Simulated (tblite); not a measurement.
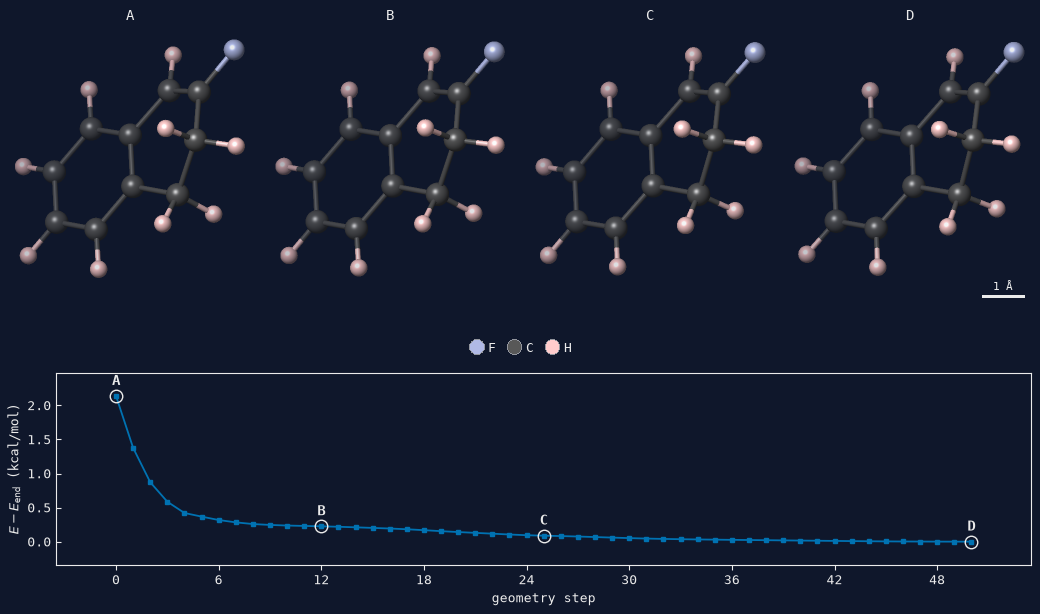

Frames of a relaxation of C$_{10}$H$_{9}$F, marked on the history of the run. A ball-and-stick model, seen from a free direction.

Method: tblite 0.8.0, GFN2-xTB geometry optimisation, gas phase. 

Question: Describe the path.

Answer: The energy falls by 2.14 kcal/mol in 50 geometry steps. The atom that moves furthest after the best rigid fit is an H atom (0.18 Å). By element the largest moves are H 0.18 Å, F 0.09 Å, C 0.07 Å. Near-neighbour distances that change, for instance: C–C 1.353 → 1.329 Å, C–H 1.096 → 1.080 Å, C–F 1.340 → 1.353 Å, C–C 1.414 → 1.401 Å. Among the angles between lasting bonds that change: F–C–C 119.2° → 115.3°, C–C–C 112.9° → 109.3°, F–C–C 118.4° → 121.0°. The run took 0.34 s on 2 threads of Intel(R) Xeon(R) Platinum 8488C, on a shared host. From step 0 to 12: the F atom moves most (0.07 Å), energy −1.91 kcal/mol. From step 12 to 25: H atoms move most (0.09 Å), energy −0.14 kcal/mol. From step 25 to 50: H atoms move most (0.07 Å), energy −0.09 kcal/mol.
